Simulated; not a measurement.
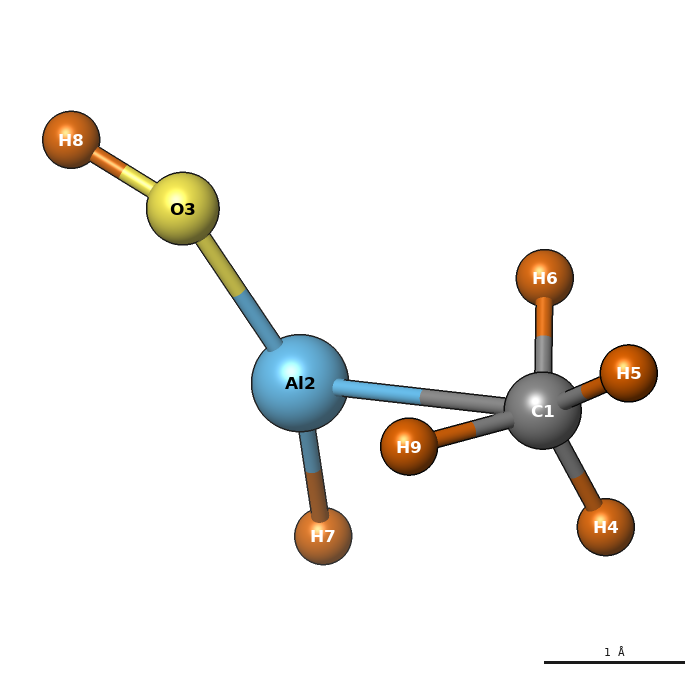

The view is orthographic, and the bar gives the scale. The species has charge +1 and is a spin singlet. The geometry was computed by an optimisation with PBE0-D4/def2-TZVP. No frequency run is at hand to confirm it as a minimum.

Reconstruct the coordinates (Å) as seen: x to the right, y up, z towards the viewer, origin at the mean of the atomic positions.

```xyz
9
CH6AlO
C    1.02  -0.31   0.57
Al  -0.72  -0.12  -0.79
O   -1.57   1.14  -0.15
H    1.47  -1.15   0.04
H    1.63  -0.05   1.44
H    1.03   0.64   0.00
H   -0.56  -1.21  -1.86
H   -2.37   1.63  -0.32
H    0.06  -0.57   1.07
```

Cost: the PBE0-D4/def2-TZVP run behind this (9 atoms in its input) took 53 s (wall time) on 2 threads of Arm Neoverse V2. The host was shared, so the time is rough. The program was a development build.
